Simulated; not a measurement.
# Zn2Sb: one candidate structure, part 2 of 3

Where does Zn2Sb go from the start given, marcasite type (Pnnm, No. 58)?

DFT PBE, scalar-relativistic, plane waves, PAW. Earlier steps stand in the parts before.

## (3) A loose first relaxation

Contents of input.yaml:

```yaml
crystal:
  lattice:
    - [4.791143432, 0.0, 0.0]
    - [0.0, 5.8475535844, 0.0]
    - [0.0, 0.0, 3.6504360613]
  atoms:
    - { symbol: Zn, position: [0.2004, 0.3787, 0.0] }
    - { symbol: Zn, position: [0.7996, 0.6213, 0.0] }
    - { symbol: Zn, position: [0.7004, 0.1213, 0.5] }
    - { symbol: Zn, position: [0.2996, 0.8787, 0.5] }
    - { symbol: Sb, position: [0.0, 0.0, 0.0] }
    - { symbol: Sb, position: [0.5, 0.5, 0.5] }
basis:
  ecutwfc: 420
kpoints:
  mp_grid: { grid: [4, 4, 6] }
hamiltonian:
  xc: pbe
scf:
  occupations: { method: gaussian, width: 0.1 }
  lower_state_search: "off"
output:
  forces: true
  stress: true
  eigenvalues: true
relax:
  adjacent_minimum: "off"
  f_tol: 0.04
  max_steps: 70
  cell: { stress_tol: 0.4 }
```

On the command line:

```sh
$ dft run input.yaml --threads 1 --pin off --max-ram 2560MiB --backend cpu --events-out ev --progress --plain --runs-dir out
```

Output:

```text
Warning: RAYON_NUM_THREADS=1 ignored (pool sized by the plan → 1); use --threads N
Engine: dft, x86_64-unknown-linux-gnu
Pseudopotentials: kind: paw
Pseudopotential: Zn, paw, valence charge 12, recommended cutoff 420 eV (normal), Zn.paw
Pseudopotential: Sb, paw, valence charge 15, recommended cutoff 420 eV (normal), Sb.paw
Functional definition: PBE
  parameter kappa = 0.804
  parameter beta = 0.06672455060314922
  exchange = pbe_x(kappa = kappa, mu = beta*pi^2/3)
  correlation = pbe_c(beta = beta)
Crystal: 6 atoms, lattice volume = 102.272 Å³
Basis set: ecut = 420 eV, 1975 PW (Γ), exchange–correlation on 72×80×50 points (8 copies of the dense FFT grid, shifted against one another)
Bands: 47, of which v1, the nominal top of the filled ones, is band 39 counted from 1 (38 counted from 0)
Symmetry: 8 space group operations
Space group: Pnnm (ITA 58), of the structure as read, at distance tolerance 4.7e-5 Å
k-points: 36 of 96
Non-local potential: Zn, projectors of the file, l = 0: 2, l = 1: 2, l = 2: 3, l = 3: 1
Non-local potential: Sb, projectors of the file, l = 0: 2, l = 1: 2, l = 2: 2, l = 3: 2
PAW form: soft (Blöchl's): semilocal exchange-correlation on the pseudo side does not see the compensation charge
PAW one-centre angular grid: Zn, 590 points (default); XC on 64 Gauss nodes
PAW one-centre angular grid: Sb, 590 points (default); XC on 64 Gauss nodes
Initial density: superposition of atomic densities (neutral atoms: chi_scale 0, normalization atom), corrected by the library's trained network
Initial wavefunctions: pseudopotential atomic-orbital guess
Functional: x = pbe(κ = 0.804, μ = 0.2195149727645171), c = pbe(β = 0.06672455060314922)
SCF iter   1: F=—  HF=-26240.401337 eV  |F-HF|=—  |Δ(HF+E_count)|=         —  Δρ=2.25e-3  dr2=4.86e-3  ethr=1.77e-3  ⟨swp⟩=9.3  Hψ=8372  notcnv=0  defer=10
preconditioner: auto → Kerker (q_TF=auto, 2.608 Å⁻¹)  [metal: Δε(μ)=0.033 eV  Ē_g=16.830 eV  σ=0.100 eV  W_gap=0.18  n_scr=32 (ndim 8)  ℏωp=32.4 eV  f_vac=0.000  D(μ)=1.74/eV (n_scr^D=10)]
SCF iter   2: F=—  HF=-26240.400998 eV  |F-HF|=—  |Δ(HF+E_count)|=   3.39e-4  Δρ=1.15e-3  dr2=2.09e-3  ethr=6.23e-6  ⟨swp⟩=2.0  Hψ=3104  notcnv=0  defer=15
SCF iter   3: F=—  HF=-26240.400791 eV  |F-HF|=—  |Δ(HF+E_count)|=   2.06e-4  Δρ=8.35e-4  dr2=7.65e-4  ethr=2.68e-6  ⟨swp⟩=2.0  Hψ=2596  notcnv=0  defer=15
SCF iter   4: F=—  HF=-26240.400615 eV  |F-HF|=—  |Δ(HF+E_count)|=   1.77e-4  Δρ=2.89e-4  dr2=7.61e-5  ethr=9.81e-7  ⟨swp⟩=2.0  Hψ=2656  notcnv=0  defer=15
SCF iter   5: F=—  HF=-26240.400615 eV  |F-HF|=—  |Δ(HF+E_count)|=   6.54e-7  Δρ=1.11e-4  dr2=2.30e-5  ethr=9.76e-8  ⟨swp⟩=2.0  Hψ=3010  notcnv=0  defer=15
SCF iter   6: F=—  HF=-26240.400614 eV  |F-HF|=—  |Δ(HF+E_count)|=   1.31e-6  Δρ=4.38e-5  dr2=3.44e-6  ethr=2.95e-8  ⟨swp⟩=2.0  Hψ=2596  notcnv=0  defer=15
SCF iter   7: F=—  HF=-26240.400615 eV  |F-HF|=—  |Δ(HF+E_count)|=   6.54e-7  Δρ=1.96e-5  dr2=2.95e-7  ethr=4.41e-9  ⟨swp⟩=2.0  Hψ=2904  notcnv=0  defer=15
SCF iter   8: F=-26240.400615 eV  HF=-26240.400615 eV  |F-HF|=1.14e-8  |Δ(HF+E_count)|=   8.16e-9  Δρ=4.10e-6  dr2=2.74e-8  ethr=1.28e-10  ⟨swp⟩=9.5  Hψ=7048  notcnv=0
SCF 1 converged in 8 iterations: F = -26240.400615 eV  dr2 = 2.74e-8
relax step   1: F+E_penalty+E_count = -26240.40061452 eV  Δ(F+E_penalty+E_count) = +0.000e0 eV  max|allowed force component| = 9.458e-1 eV/Å  Δτ_max = 0.0000 Å  P = +38.468 GPa  Ω = 102.272 Å³  (8 SCF iters, dr2 threshold 1.00e-7 eV, accepted)
Crystal: 6 atoms, lattice volume = 115.678 Å³
Basis set: ecut = 420 eV, 2273 PW (Γ), exchange–correlation on 72×80×50 points (8 copies of the dense FFT grid, shifted against one another)
Initial density: handed on by an earlier stage of this run
Initial wavefunctions: those handed on with the density
iter 1 solved again at ethr=7.84e-5 eV; its pass at ethr=3.10e-3 eV (dr2=6.12e-2 eV) is discarded
SCF iter   1: F=—  HF=-26242.826653 eV  |F-HF|=—  |Δ(HF+E_count)|=         —  Δρ=9.30e-3  dr2=6.15e-2  ethr=7.84e-5  ⟨swp⟩=2.1  Hψ=10409  notcnv=0
preconditioner: auto → Resta (q_TF=auto, 2.555 Å⁻¹)  ε∞=4.5  [insulator: Δε(μ)=0.191 eV  Ē_g=16.290 eV  σ=0.100 eV  W_gap=0.67  n_scr=34 (ndim 8)  ℏωp=30.5 eV  f_vac=0.000  D(μ)=1.21/eV (n_scr^D=4)  ε∞_Penn≈4.5]
SCF iter   2: F=—  HF=-26242.814023 eV  |F-HF|=—  |Δ(HF+E_count)|=   1.26e-2  Δρ=2.13e-3  dr2=3.25e-3  ethr=7.84e-5  ⟨swp⟩=2.0  Hψ=2945  notcnv=0
SCF iter   3: F=—  HF=-26242.811224 eV  |F-HF|=—  |Δ(HF+E_count)|=   2.80e-3  Δρ=2.09e-3  dr2=3.61e-3  ethr=4.17e-6  ⟨swp⟩=2.0  Hψ=3004  notcnv=0  defer=1
SCF iter   4: F=—  HF=-26242.810729 eV  |F-HF|=—  |Δ(HF+E_count)|=   4.95e-4  Δρ=5.05e-4  dr2=1.75e-4  ethr=4.17e-6  ⟨swp⟩=2.4  Hψ=2502  notcnv=0  defer=1
SCF iter   5: F=—  HF=-26242.810922 eV  |F-HF|=—  |Δ(HF+E_count)|=   1.93e-4  Δρ=7.94e-5  dr2=8.85e-6  ethr=2.24e-7  ⟨swp⟩=2.0  Hψ=2661  notcnv=0  defer=1
SCF iter   6: F=—  HF=-26242.810925 eV  |F-HF|=—  |Δ(HF+E_count)|=   2.90e-6  Δρ=2.89e-5  dr2=1.09e-6  ethr=1.13e-8  ⟨swp⟩=2.0  Hψ=3021  notcnv=0  defer=1
SCF iter   7: F=-26242.810926 eV  HF=-26242.810926 eV  |F-HF|=6.96e-9  |Δ(HF+E_count)|=   6.08e-7  Δρ=1.10e-5  dr2=1.31e-7  ethr=7.69e-10  ⟨swp⟩=10.1  Hψ=8071  notcnv=0
SCF 2 converged in 7 iterations: F = -26242.810926 eV  dr2 = 1.31e-7
relax step   2: F+E_penalty+E_count = -26242.81092581 eV  Δ(F+E_penalty+E_count) = -2.410e0 eV  max|allowed force component| = 3.378e-1 eV/Å  Δτ_max = 0.0283 Å  P = +18.775 GPa  Ω = 115.678 Å³  energy of the carried Pulay correction = -9.132e-3 eV  (7 SCF iters, dr2 threshold 6.00e-7 eV, accepted)
Crystal: 6 atoms, lattice volume = 131.226 Å³
Basis set: ecut = 420 eV, 2569 PW (Γ), exchange–correlation on 72×80×50 points (8 copies of the dense FFT grid, shifted against one another)
iter 1 solved again at ethr=5.71e-5 eV; its pass at ethr=3.10e-3 eV (dr2=4.45e-2 eV) is discarded
SCF iter   1: F=—  HF=-26243.997555 eV  |F-HF|=—  |Δ(HF+E_count)|=         —  Δρ=7.74e-3  dr2=4.51e-2  ethr=5.71e-5  ⟨swp⟩=2.1  Hψ=10324  notcnv=0
preconditioner: auto → LDOS  [metal: Δε(μ)=0.083 eV  Ē_g=10.018 eV  σ=0.100 eV  W_gap=0.41  n_scr=34 (ndim 8)  ℏωp=24.7 eV  f_vac=0.014  D(μ)=1.79/eV (n_scr^D=10)  β→1.0]
SCF iter   2: F=—  HF=-26244.018313 eV  |F-HF|=—  |Δ(HF+E_count)|=   2.08e-2  Δρ=9.42e-3  dr2=6.53e-2  ethr=5.71e-5  ⟨swp⟩=3.1  Hψ=3616  notcnv=0
preconditioner: auto → Kerker (q_TF=auto, 2.502 Å⁻¹)  [metal: Δε(μ)=0.097 eV  Ē_g=9.757 eV  σ=0.100 eV  W_gap=0.48  n_scr=34 (ndim 8)  ℏωp=24.7 eV  f_vac=0.008  D(μ)=1.75/eV (n_scr^D=4)  β→0.5]
SCF iter   3: F=—  HF=-26243.987914 eV  |F-HF|=—  |Δ(HF+E_count)|=   3.04e-2  Δρ=1.11e-3  dr2=1.10e-3  ethr=5.71e-5  ⟨swp⟩=2.0  Hψ=2987  notcnv=0  defer=16
SCF iter   4: F=—  HF=-26243.988016 eV  |F-HF|=—  |Δ(HF+E_count)|=   1.01e-4  Δρ=4.27e-4  dr2=2.60e-4  ethr=1.40e-6  ⟨swp⟩=2.0  Hψ=2631  notcnv=0  defer=16
SCF iter   5: F=—  HF=-26243.988151 eV  |F-HF|=—  |Δ(HF+E_count)|=   1.35e-4  Δρ=1.08e-4  dr2=2.21e-5  ethr=3.34e-7  ⟨swp⟩=2.7  Hψ=2687  notcnv=0  defer=16
SCF iter   6: F=—  HF=-26243.988161 eV  |F-HF|=—  |Δ(HF+E_count)|=   1.08e-5  Δρ=4.62e-5  dr2=2.89e-6  ethr=2.83e-8  ⟨swp⟩=2.0  Hψ=2666  notcnv=0  defer=16
SCF iter   7: F=-26243.988163 eV  HF=-26243.988163 eV  |F-HF|=5.63e-8  |Δ(HF+E_count)|=   2.00e-6  Δρ=1.15e-5  dr2=2.42e-7  ethr=7.69e-10  ⟨swp⟩=10.1  Hψ=8173  notcnv=0
SCF 3 converged in 7 iterations: F = -26243.988163 eV  dr2 = 2.42e-7
relax step   3: F+E_penalty+E_count = -26243.98816339 eV  Δ(F+E_penalty+E_count) = -1.177e0 eV  max|allowed force component| = 9.696e-2 eV/Å  Δτ_max = 0.0309 Å  P = +6.272 GPa  Ω = 131.226 Å³  energy of the carried Pulay correction = -1.842e-2 eV  (7 SCF iters, dr2 threshold 6.00e-7 eV, accepted)
[... from here on, the SCF cycles and remarks between the steps are left out ...]
relax step   4: F+E_penalty+E_count = -26244.24477755 eV  Δ(F+E_penalty+E_count) = -2.566e-1 eV  max|allowed force component| = 8.964e-2 eV/Å  Δτ_max = 0.0520 Å  P = +1.009 GPa  Ω = 141.061 Å³  energy of the carried Pulay correction = -2.369e-2 eV  (6 SCF iters, dr2 threshold 6.00e-7 eV, accepted)
relax step   5: F+E_penalty+E_count = -26244.27332568 eV  Δ(F+E_penalty+E_count) = -2.855e-2 eV  max|allowed force component| = 8.841e-2 eV/Å  Δτ_max = 0.0882 Å  P = +0.301 GPa  Ω = 141.286 Å³  energy of the carried Pulay correction = -2.381e-2 eV  (5 SCF iters, dr2 threshold 6.00e-7 eV, accepted)
relax step   6: F+E_penalty+E_count = -26244.28119407 eV  Δ(F+E_penalty+E_count) = -7.868e-3 eV  max|allowed force component| = 6.137e-2 eV/Å  Δτ_max = 0.0314 Å  P = -0.288 GPa  Ω = 142.238 Å³  energy of the carried Pulay correction = -2.430e-2 eV  (5 SCF iters, dr2 threshold 6.00e-7 eV, accepted)
relax step   7: F+E_penalty+E_count = -26244.28467969 eV  Δ(F+E_penalty+E_count) = -3.486e-3 eV  max|allowed force component| = 3.300e-2 eV/Å  Δτ_max = 0.0068 Å  P = -0.006 GPa  Ω = 141.907 Å³  energy of the carried Pulay correction = -2.413e-2 eV  (5 SCF iters, dr2 threshold 6.00e-7 eV, accepted)
relax step   8: F+E_penalty+E_count = -26244.40519098 eV  Δ(F+E_penalty+E_count) = -1.205e-1 eV  max|allowed force component| = 3.947e-2 eV/Å  Δτ_max = 0.0000 Å  P = +1.468 GPa  Ω = 141.907 Å³  stress off target by 2.16e0 GPa  SCF on the basis re-selected at this cell (its energy is not comparable with the rows above)  (7 SCF iters)
relax step   9: F+E_penalty+E_count = -26244.44643280 eV  Δ(F+E_penalty+E_count) = -4.124e-2 eV  max|allowed force component| = 1.486e-2 eV/Å  Δτ_max = 0.1003 Å  P = +1.225 GPa  Ω = 141.423 Å³  energy of the carried Pulay correction = +1.227e-4 eV  (6 SCF iters, dr2 threshold 6.00e-7 eV, accepted)
relax step  10: F+E_penalty+E_count = -26244.48922375 eV  Δ(F+E_penalty+E_count) = -4.279e-2 eV  max|allowed force component| = 6.056e-2 eV/Å  Δτ_max = 0.1477 Å  P = +0.361 GPa  Ω = 141.744 Å³  energy of the carried Pulay correction = -1.034e-4 eV  (7 SCF iters, dr2 threshold 6.00e-7 eV, accepted)
relax step  11: F+E_penalty+E_count = -26244.51653783 eV  Δ(F+E_penalty+E_count) = -2.731e-2 eV  max|allowed force component| = 1.800e-2 eV/Å  Δτ_max = 0.1907 Å  P = -0.380 GPa  Ω = 142.038 Å³  energy of the carried Pulay correction = -2.418e-4 eV  (6 SCF iters, dr2 threshold 6.00e-7 eV, accepted)
relax step  12: F+E_penalty+E_count = -26244.48968852 eV  Δ(F+E_penalty+E_count) = +2.685e-2 eV  max|allowed force component| = 9.099e-2 eV/Å  Δτ_max = 0.1969 Å  P = +0.965 GPa  Ω = 137.679 Å³  energy of the carried Pulay correction = +1.255e-3 eV  (7 SCF iters, dr2 threshold 6.00e-7 eV, rejected (line search))
relax step  13: F+E_penalty+E_count = -26244.52328284 eV  Δ(F+E_penalty+E_count) = -6.745e-3 eV  max|allowed force component| = 6.646e-3 eV/Å  Δτ_max = 0.0652 Å  P = +0.087 GPa  Ω = 140.229 Å³  energy of the carried Pulay correction = +4.060e-4 eV  (8 SCF iters, accepted)
Basis set: ecut = 420 eV, 2763 PW (Γ), exchange–correlation on 80×80×60 points (8 copies of the dense FFT grid, shifted against one another)
iter 1 solved again at ethr=4.68e-7 eV; its pass at ethr=3.10e-3 eV (dr2=3.65e-4 eV) is discarded
SCF iter   1: F=—  HF=-26244.515754 eV  |F-HF|=—  |Δ(HF+E_count)|=         —  Δρ=6.59e-4  dr2=1.82e-5  ethr=4.68e-7  ⟨swp⟩=3.0  Hψ=11487  notcnv=0
preconditioner: auto → LDOS  [metal: Δε(μ)=0.050 eV  Ē_g=9.538 eV  σ=0.100 eV  W_gap=0.27  n_scr=34 (ndim 8)  ℏωp=23.9 eV  f_vac=0.050  D(μ)=2.88/eV (n_scr^D=18)  β→1.0]
SCF iter   2: F=—  HF=-26244.523300 eV  |F-HF|=—  |Δ(HF+E_count)|=   7.55e-3  Δρ=7.24e-5  dr2=5.16e-6  ethr=2.33e-8  ⟨swp⟩=2.1  Hψ=2749  notcnv=0
SCF iter   3: F=—  HF=-26244.523301 eV  |F-HF|=—  |Δ(HF+E_count)|=   7.98e-7  Δρ=9.18e-5  dr2=6.35e-6  ethr=6.62e-9  ⟨swp⟩=2.0  Hψ=2742  notcnv=0
SCF iter   4: F=—  HF=-26244.523300 eV  |F-HF|=—  |Δ(HF+E_count)|=   1.39e-6  Δρ=2.92e-5  dr2=6.75e-7  ethr=6.62e-9  ⟨swp⟩=2.0  Hψ=2435  notcnv=0
SCF iter   5: F=—  HF=-26244.523300 eV  |F-HF|=—  |Δ(HF+E_count)|=   1.39e-7  Δρ=6.55e-6  dr2=3.22e-8  ethr=8.66e-10  ⟨swp⟩=2.0  Hψ=2582  notcnv=0
SCF iter   6: F=-26244.523300 eV  HF=-26244.523300 eV  |F-HF|=2.40e-10  |Δ(HF+E_count)|=   8.43e-9  Δρ=7.26e-7  dr2=3.71e-10  ethr=4.92e-12  ⟨swp⟩=4.2  Hψ=7343  notcnv=0
SCF 14 converged in 6 iterations: F = -26244.523300 eV  dr2 = 3.71e-10
relax step  14: F+E_penalty+E_count = -26244.52329967 eV  Δ(F+E_penalty+E_count) = -1.683e-5 eV  max|allowed force component| = 6.624e-3 eV/Å  Δτ_max = 0.0000 Å  P = +0.077 GPa  Ω = 140.229 Å³  stress off target by 1.15e-1 GPa  SCF on the basis re-selected at this cell (its energy is not comparable with the rows above)  (6 SCF iters)
basis re-selected at this cell: Δ(F+E_penalty+E_count) = -1.683e-5 eV, ΔP = -0.011 GPa vs the last step (what re-selecting the basis moved, of the pressure what is left beyond the Pulay correction that the steps carried, after the strain that the cell walked since its last selection, with what the two solves' SCF thresholds leave and, on support functions, any second-order correction that the steps lacked; it is no measure of the basis error at this ecutwfc). The dense FFT grid was sized anew with the basis: this SCF ran on 40×40×30 points, the steps before it on 40×45×30, so part of this shift can come from that change (see relax.cell in the input reference). This SCF's stress stands 1.15e-1 GPa from its target on what of the cell is left free (relax.cell.stress_tol is 4.00e-1 GPa) and its largest allowed force component is 6.62e-3 eV/Å (relax.f_tol is 4.00e-2 eV/Å): within both
SCF converged after 6 iterations
Free energy (F): -26244.523300 eV
Harris-Foulkes:  -26244.523300 eV  (|F-HF|=2.40e-10)
Internal energy: -26244.508935 eV  (E = F + TS)
E sigma→0 (E₀):  -26244.516118 eV
Entropy (-TS):   -0.014364 eV (-2.394 meV/atom)
Fermi energy:    8.502888 eV
--- Per-component energies (eV) ---
  E_band       = -289.889501
  E_kinetic    = 935.812141
  E_local      = -10452.422303  (includes V_loc(G=0)·N_el)
  E_nonlocal   = 3174.543728
  E_hartree    = 4509.780477
  E_xc         = -824.082309
  E_vxc        = -397.943621  (∫ρ·V_xc dr)
  E_paw        = -16457.641718  (= ΣΔE_a)
  E_vpaw       = -2569.437873  (= ΣTr[D̂ρ^β])
  E_aug_tail   = -0.001445  (compensation charges beyond the density's cutoff)
  E_ewald      = -7130.497508
  E_smearing   = -0.014364  (= −TS)
  E_closure    = 0.000000  (closes the sum)
  Σ components = -26244.523300   (vs F -26244.523300, Δ=0.00e0)
--- Forces (eV/Å), atoms counted from 1 ---
  atom   1  Zn    -0.00525738     0.00662373     0.00000000
  atom   2  Zn     0.00525738    -0.00662373     0.00000000
  atom   3  Zn    -0.00525738    -0.00662373     0.00000000
  atom   4  Zn     0.00525738     0.00662373     0.00000000
  atom   5  Sb     0.00000000     0.00000000     0.00000000
  atom   6  Sb     0.00000000     0.00000000     0.00000000
  max |Σ_I F_I| component: 1.26e-29 eV/Å
--- Stress (GPa, compression-positive) ---
        0.104580       0.000000       0.000000
        0.000000       0.115095       0.000000
        0.000000       0.000000       0.009977
  P = ⅓ Tr σ = 0.0766 GPa (0.766 kbar)
--- Band table (eV; the first three rows and the last of 36) ---
  k-point 0: bands = ["-20.4665", "-20.4647", "-20.4429", "-20.4419", "-20.4407", "-20.4380", "-20.4144", "-20.4120", "-20.3956", "-20.3945", "-2.5859", "-1.1302", "0.7701", "0.7752", "0.8516", "0.8577", "0.9684", "1.0578", "1.0824", "1.1041", "1.2023", "1.2310", "1.2608", "1.3182", "1.3656", "1.4152", "1.4166", "1.4309", "1.4430", "1.4704", "1.6151", "1.6792", "3.8910", "4.4664", "5.0270", "5.8961", "6.9562", "7.5640", "7.8506", "8.1827", "9.1506", "10.1232", "10.4745", "11.2706", "11.7613", "13.8742", "14.3495"]
  k-point 1: bands = ["-20.4660", "-20.4644", "-20.4429", "-20.4416", "-20.4410", "-20.4382", "-20.4145", "-20.4124", "-20.3949", "-20.3940", "-2.4265", "-1.1045", "0.7439", "0.7441", "0.8674", "0.8965", "0.9929", "1.0464", "1.1075", "1.1098", "1.2124", "1.2543", "1.2630", "1.3151", "1.3276", "1.3939", "1.4220", "1.4288", "1.4457", "1.4716", "1.6088", "1.7098", "4.0646", "4.1674", "4.6901", "6.1028", "6.1831", "7.6513", "7.6655", "7.8078", "9.3518", "10.3404", "10.5421", "11.4883", "13.0470", "13.1252", "13.4170"]
  k-point 2: bands = ["-20.4649", "-20.4640", "-20.4429", "-20.4418", "-20.4409", "-20.4389", "-20.4146", "-20.4134", "-20.3936", "-20.3930", "-1.9928", "-1.1400", "0.6953", "0.6955", "0.9090", "0.9985", "1.0130", "1.0590", "1.1309", "1.1675", "1.2316", "1.2423", "1.2476", "1.2740", "1.3391", "1.3449", "1.4002", "1.4527", "1.4689", "1.4772", "1.5873", "1.6329", "3.2972", "4.6199", "4.6963", "5.3037", "6.5857", "6.9545", "7.0617", "7.6870", "8.7714", "11.0205", "11.1626", "11.2304", "12.5558", "12.5578", "13.4179"]
  k-point 35: bands = ["-20.4637", "-20.4637", "-20.4425", "-20.4425", "-20.4401", "-20.4401", "-20.4143", "-20.4143", "-20.3926", "-20.3926", "-1.1824", "-1.1824", "0.9271", "0.9271", "1.0482", "1.0482", "1.0936", "1.0936", "1.1455", "1.1455", "1.1519", "1.1519", "1.2258", "1.2258", "1.2855", "1.2855", "1.3827", "1.3827", "1.4081", "1.4081", "1.7743", "1.7743", "3.2898", "3.2898", "3.3006", "3.3006", "5.2043", "5.2043", "11.0123", "11.0123", "12.6460", "12.6460", "12.7989", "12.7989", "12.8826", "12.8826", "13.1772"]
--- Relaxed structure (12 steps of the walk, 11 accepted, 2 SCFs on fresh bases) ---
  F+E_penalty+E_count = -26244.52329967 eV   max|allowed force component| = 6.624e-3 eV/Å   (the final SCF, on the basis selected at the relaxed cell)
  cell:  # Å, volume = 140.2291 Å³
    - [5.753429597730185, 0.0, 0.0]
    - [0.0, 5.4677214254766175, 0.0]
    - [0.0, 0.0, 4.457640799960255]
  atoms:
    - { symbol: Zn, position: [0.2168904420095218, 0.4960829142397833, 0.0] }
    - { symbol: Zn, position: [0.7831095579904782, 0.5039170857602165, 0.0] }
    - { symbol: Zn, position: [0.7168904420095218, 0.00391708576021657, 0.49999999999999994] }
    - { symbol: Zn, position: [0.28310955799047816, 0.9960829142397833, 0.49999999999999994] }
    - { symbol: Sb, position: [-3.3189638525354696e-19, 1.2855179442254691e-18, 0.0] }
    - { symbol: Sb, position: [0.5, 0.5, 0.49999999999999994] }
```

It took 1.8 min on 1 thread of Intel Xeon 6975P-C (Granite Rapids), shared host; peak memory 0.57 GiB.

Relaxation path:

```csv
step,energy from step 1 (eV/cell),largest force component (eV/Å),pressure (GPa),volume (Å³)
1,0.0000,0.9458,38.47,102.27
2,-2.4103,0.3378,18.78,115.68
3,-3.5875,0.0970,6.27,131.23
4,-3.8442,0.0896,1.01,141.06
5,-3.8727,0.0884,0.30,141.29
6,-3.8806,0.0614,-0.29,142.24
7,-3.8841,0.0330,-0.01,141.91
8,-4.0046,0.0395,1.47,141.91
9,-4.0458,0.0149,1.23,141.42
10,-4.0886,0.0606,0.36,141.74
11,-4.1159,0.0180,-0.38,142.04
12,-4.0891,0.0910,0.96,137.68
13,-4.1227,0.0066,0.09,140.23
14,-4.1227,0.0066,0.08,140.23
```

Step 1 is the start. Steps 8, 14 each repeat the geometry before them on a plane-wave basis chosen anew, so the energy can jump there without any move. Step 12 was tried and not accepted.

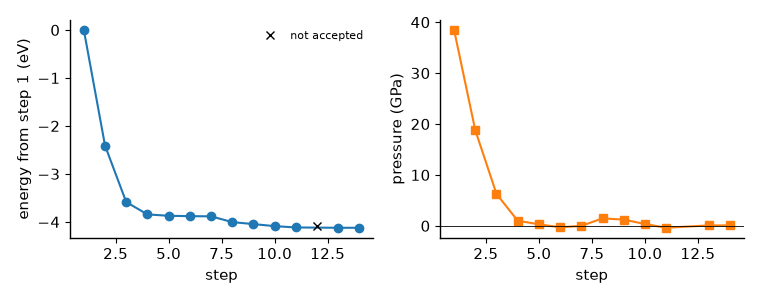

Energy and pressure along the relaxation.

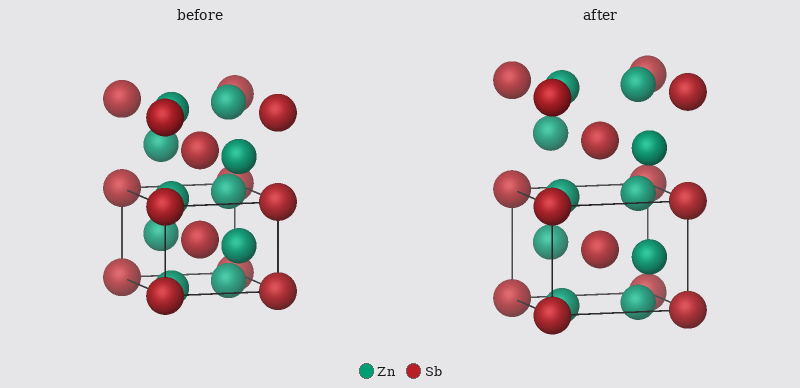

The structure before (left) and after (right) the relaxation, drawn at the same scale.

|  | before | after | change |
| --- | --- | --- | --- |
| a (Å) | 4.791 | 5.753 | +20.1 % |
| b (Å) | 5.848 | 5.468 | -6.5 % |
| c (Å) | 3.650 | 4.458 | +22.1 % |
| volume (Å³/atom) | 17.05 | 23.37 | +37.1 % |
| shortest distance (Å) | 2.387 | 2.496 | +4.6 % |
| space group (0.01 Å) | Pnnm | Pnnm | same |

Forces and stress were held to the start's 8 operations: a distortion of lower symmetry was not tested.

[end of part 2 of 3]
